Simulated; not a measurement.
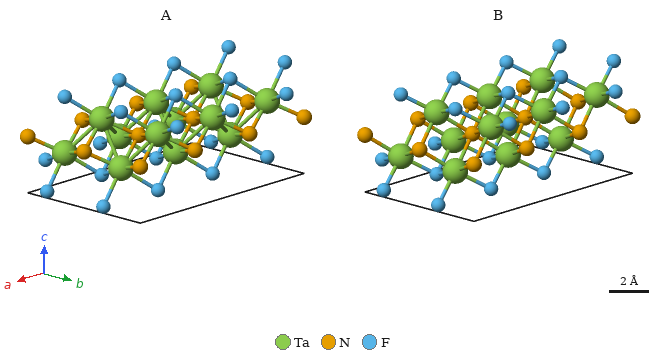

Two geometries of a slab of composition Ta2NF2 (coarse preliminary run), drawn at one scale. One is the start of a relaxation, the other its converged end. A ball-and-stick model of the 3 × 2 repeat of the cell, outlined in the plane, without the vacuum, seen from a free direction.

Method: DFT PBE+D3(BJ), scalar-relativistic, plane waves, PAW. Settings: plane-wave cutoff 420 eV; k-point mesh 9 × 9 × 1; occupations gaussian; smearing width 0.1 eV; no spin polarisation; cell and atoms relaxed; force threshold 0.05 eV/Å; at most 80 steps.

Which one is relaxed?

Answer. Structure A is the relaxed one. The energy falls by 2.001 eV per cell of the calculation in 8 accepted moves (11 points after the start). The largest force component goes from 5.6 to 0.00046 eV/Å. The line search rejected the trial step at point 2 of the run. At 2 points the geometry stayed and the basis and grid were re-selected for the new cell (energy shift of 21.6 meV per cell of the calculation at most each time). The largest moves relative to the cell and the layer's centre, 0.29 Å, are those of Ta atoms. By element the largest moves are Ta 0.29 Å, F 0.05 Å. N stays in place. In the plane the drawn cell goes a 9.542 → 9.861 Å (+3.3 %), b 6.362 → 6.574 Å (+3.3 %). Among the contacts that change: Ta–Ta 3.155 → 2.743 Å, F–Ta 2.134 → 2.318 Å, Ta–Ta 3.181 → 3.287 Å, N–Ta 2.240 → 2.141 Å. Among the angles between lasting bonds that change: N–Ta–N 90.5° → 100.3°, Ta–N–Ta 89.5° → 79.7°, Ta–N–Ta 90.5° → 100.3°.

Limits of the set-up: the cell has an odd number of electrons but was run without spin polarisation.

A run of the PBE+D3(BJ) cell relaxation behind this (5 atoms in its input) took 1.9 min of wall time on 2 threads of Arm Neoverse N1, with a peak memory of 0.7 GiB. The command was `dft run input.yaml --threads 2 --pin off --max-ram 6144MiB --backend cpu --events-out ev --progress --plain --runs-dir out`. The host was shared with other jobs. The program was a development build.
